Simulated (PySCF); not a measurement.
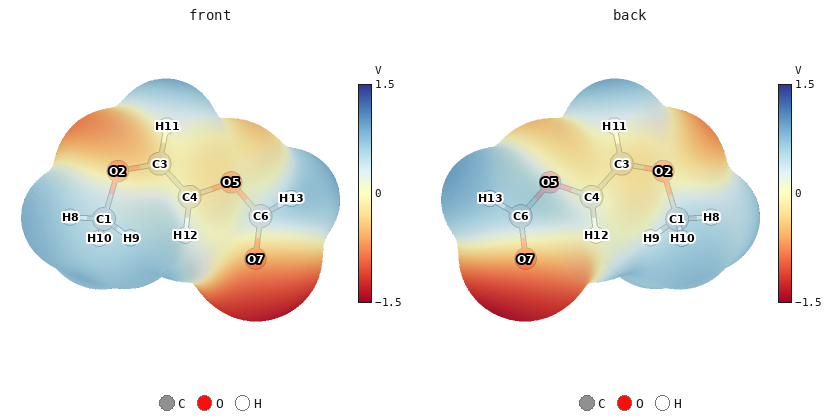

*C4H6O3 (SMILES CO/C=C/OC=O). The electrostatic potential painted on the density surface at 0.001 e/bohr³, seen from the front and from behind; the colour scale runs from red (negative) to blue (positive).*

Geometry: GFN2-xTB.

The calculation used PBE0/def2-SVPD, SCF density, gas phase in PySCF.

```xyz
13

C    -2.2197    0.2500   -0.3071
O    -1.3957   -0.3074   -1.3085
C    -0.0873   -0.4420   -1.0300
C     0.5374   -0.1084    0.0958
O     1.9059   -0.3254    0.2032
C     2.4996    0.0200    1.3352
O     1.9874    0.5077    2.3007
H    -3.2242    0.2735   -0.7245
H    -1.9013    1.2654   -0.0544
H    -2.2111   -0.3650    0.5971
H     0.4502   -0.8780   -1.8599
H     0.0823    0.3282    0.9716
H     3.5722   -0.2182    1.2486
```

**Which sites attract a positive test charge, and which a negative one?**

A positive charge is drawn to the negative regions and a negative charge to the positive ones. The most negative region (about −1.4 V, or −32 kcal/mol for a unit charge) lies over O7, the most positive (about +0.9 V, or +21 kcal/mol for a unit charge) over H13. O7 is a likely acceptor of a hydrogen bond.

**How polar is the molecule by this calculation?**

Its dipole moment is 1.47 D.

Run time: a run of the TDDFT PBE0/def2-SVPD calculation behind this (13 atoms in its input) took 29 s of wall time on one thread of Intel Xeon Platinum 8375C, with a peak memory of 0.79 GiB. The host was shared, so the time is rough.
